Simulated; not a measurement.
# C2H6GeS: rigid scan of one bond length from a Python script

How does the energy of C2H6GeS change as one bond is stretched? Wanted for C2H6GeS: a rigid scan of one bond length. SMILES: C[CH]1[S][GeH2]1.

Program: an electronic-structure code through its Python package. Level of theory: B3LYP+D4/def2-SVP. These are calculated values, not measurements.

### Step 1. The structure

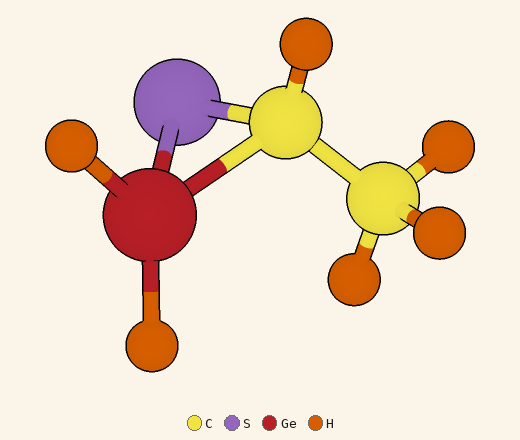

The starting structure, viewed from a chosen angle; carbon yellow, sulfur purple, germanium red, hydrogen orange.

The script holds or builds the structure itself.

### Step 2. Script

Input file c2h6ges_scan.py:

```python
import dft as az
import matplotlib.pyplot as plt
import numpy as np

BASIS_SET = "def2-SVP"
FUNCTIONAL = "B3LYP"
VDW = "d4"


def main() -> None:
    mol = (
        az.Crystal.molecule()
        .atom("C", (-0.6573, 0.2463, -1.0916))
        .atom("C", (-0.3915, -0.5582, 0.1209))
        .atom("S", (0.9758, -1.6289, -0.1309))
        .atom("Ge", (1.0199, 0.22, 1.2492))
        .atom("H", (-1.243, -0.3365, -1.8667))
        .atom("H", (-1.3578, 1.1546, -0.8071))
        .atom("H", (0.2441, 0.6969, -1.5691))
        .atom("H", (-1.2054, -1.0066, 0.6436))
        .atom("H", (0.9138, -0.2056, 2.7831))
        .atom("H", (1.7847, 1.367, 0.6716))
    )

    symbols = [site.symbol for site in mol.cartesian_sites]
    start = np.array([site.position_ang for site in mol.cartesian_sites])
    axis = (start[7] - start[1]) / np.linalg.norm(start[7] - start[1])
    moving = [7]
    lengths, energies = [0.938, 0.981, 1.024, 1.066, 1.109, 1.151, 1.194, 1.258], []
    for length in lengths:
        xyz = start.copy()
        xyz[moving] += (length - np.linalg.norm(start[7] - start[1])) * axis
        point = az.Crystal.molecule()
        for symbol, place in zip(symbols, xyz):
            point = point.atom(symbol, place.tolist())
        job = point.calculation().basis(gaussian=BASIS_SET).functional(FUNCTIONAL, dispersion=VDW)
        summary = job.run().report
        energies.append(summary["free_energy_ev"])
        print(f"r = {length:6.3f} A  E = {energies[-1]:.5f} eV  <S^2> = {abs(summary['mean_field']['state']['spin_squared']):.3f}")

    fit = np.polynomial.Polynomial.fit(lengths, np.array(energies) - min(energies), 4).convert()
    roots = [r.real for r in fit.deriv().roots() if abs(r.imag) < 1e-9 and fit.deriv(2)(r.real) > 0]
    r_e = min(roots, key=lambda r: abs(r - lengths[int(np.argmin(energies))]))
    print(f"minimum of the fit at {r_e:.4f} A, force constant {fit.deriv(2)(r_e):.2f} eV/A^2")
    plt.figure(figsize=(4.5, 3))
    plt.plot(lengths, np.array(energies) - min(energies), "o-")
    plt.xlabel("bond length (A)")
    plt.ylabel("E - E(min) (eV)")
    plt.tight_layout()
    plt.savefig("scan.png", dpi=100)


if __name__ == "__main__":
    main()
```

### Step 3. The calls as engine input

The package turns the script's settings into the engine's input (first run):

```yaml
crystal:
  periodic: [false, false, false]
  atoms:
    - { symbol: C, position_ang: [-0.6573, 0.2463, -1.0916] }
    - { symbol: C, position_ang: [-0.3915, -0.5582, 0.1209] }
    - { symbol: S, position_ang: [0.9758, -1.6289, -0.1309] }
    - { symbol: Ge, position_ang: [1.0199, 0.22, 1.2492] }
    - { symbol: H, position_ang: [-1.243, -0.3365, -1.8667] }
    - { symbol: H, position_ang: [-1.3578, 1.1546, -0.8071] }
    - { symbol: H, position_ang: [0.2441, 0.6969, -1.5691] }
    - { symbol: H, position_ang: [-1.1075590599807636, -0.9526967225646571, 0.5807649350681228] }
    - { symbol: H, position_ang: [0.9138, -0.2056, 2.7831] }
    - { symbol: H, position_ang: [1.7847, 1.367, 0.6716] }
basis:
  gaussian:
    orbitals: def2-SVP
hamiltonian:
  xc: b3lyp
  dispersion: d4
```

### Step 4. Launch

The run is started by

```
$ python c2h6ges_scan.py
```

The log of the run:

```text
r =  0.938 A  E = -69513.98623 eV  <S^2> = 0.000
r =  0.981 A  E = -69514.28842 eV  <S^2> = 0.000
r =  1.024 A  E = -69514.47036 eV  <S^2> = 0.000
r =  1.066 A  E = -69514.55659 eV  <S^2> = 0.000
r =  1.109 A  E = -69514.57148 eV  <S^2> = 0.000
r =  1.151 A  E = -69514.53016 eV  <S^2> = 0.000
r =  1.194 A  E = -69514.44381 eV  <S^2> = 0.000
r =  1.258 A  E = -69514.25544 eV  <S^2> = 0.000
minimum of the fit at 1.0969 A, force constant 33.37 eV/A^2
```

It took 35 s on 1 thread of Arm Neoverse V2, shared host; peak memory 0.35 GiB.

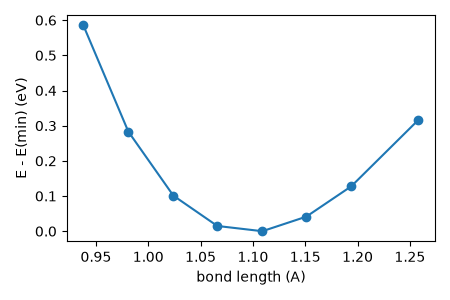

The script's own figure, scan.png.

### Step 5. What changed from run to run

The engine's inputs for some of the other runs:

Run 3, against run 1:

```diff
@@ -11 +11 @@
-    - { symbol: H, position_ang: [-1.1075590599807636, -0.9526967225646571, 0.5807649350681228] }
+    - { symbol: H, position_ang: [-1.1732105302988296, -0.9888659316697322, 0.6229273918014475] }
```

Run 4, against run 1:

```diff
@@ -11 +11 @@
-    - { symbol: H, position_ang: [-1.1075590599807636, -0.9526967225646571, 0.5807649350681228] }
+    - { symbol: H, position_ang: [-1.2052728762681175, -1.0065299640233736, 0.6435183590433038] }
```

Run 6, against run 1:

```diff
@@ -11 +11 @@
-    - { symbol: H, position_ang: [-1.1075590599807636, -0.9526967225646571, 0.5807649350681228] }
+    - { symbol: H, position_ang: [-1.2701609573964383, -1.0422786009295526, 0.6851905546518224] }
```

### Step 6. The runs side by side

From the records of these 8 runs:

| run | distance (Å) | energy from run 5 (eV) | SCF cycles | CPU time (s) |
| --- | --- | --- | --- | --- |
| 1 | 0.94 | 0.5853 | 17 | 4.2 |
| 2 | 0.98 | 0.2831 | 17 | 4.2 |
| 3 | 1.02 | 0.1011 | 17 | 4.2 |
| 4 | 1.07 | 0.0149 | 17 | 4.2 |
| 5 | 1.11 | 0.0000 | 17 | 4.2 |
| 6 | 1.15 | 0.0413 | 16 | 4.2 |
| 7 | 1.19 | 0.1277 | 17 | 4.2 |
| 8 | 1.26 | 0.3160 | 17 | 4.2 |

### Step 7. What came out

```
                        quantity     value
bond length at the fit's minimum  1.0969 Å
                   runs compared         8
                 range of energy  0.585 eV
      lowest point, distance (Å)      1.11
```

**Reading.** The curve has its lowest point inside the range, at 1.11. The ends stand 0.585 and 0.316 eV above it. The distance scanned is the script's pair 1, 7. Notes:
- The rest of the molecule is held rigid at a force-field or estimated start geometry, and the basis set is modest; single-reference methods fail as a bond breaks.
- b3lyp holds the VWN-RPA fit, as in Gaussian; the form of ORCA and Turbomole is b3lyp5.
- The orbitals are restricted, so S² is zero by construction.
